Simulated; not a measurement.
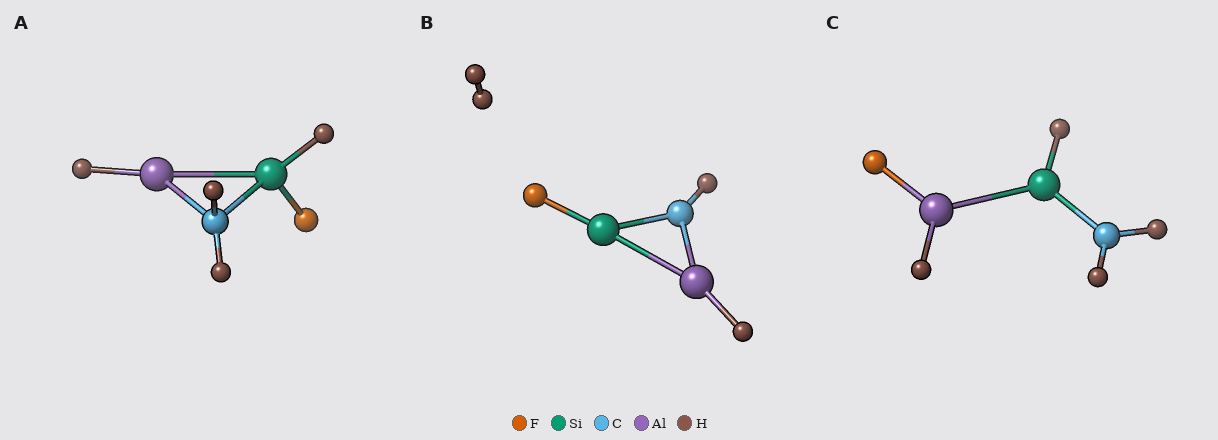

3 stationary structures of one formula. Geometries: PBE0-D4/def2-TZVP. Electronic energies: B3LYP-D4/def2-TZVPP, without zero-point energy. No frequency run is at hand to confirm each as a minimum. Each is one conformer, not always the lowest.

Which structure is the most stable?

C is lowest (Cs); A lies 0.639 eV above it (C1), B lies 1.842 eV above it (C1).

Timing: 3 timed runs behind this (B3LYP-D4/def2-TZVPP; inputs of 8 atoms) needed 1.1 to 2.4 s of wall time each, on 2 threads of AMD EPYC 7B13 or AMD EPYC 9R45. The hosts were shared, and the program was a development build.
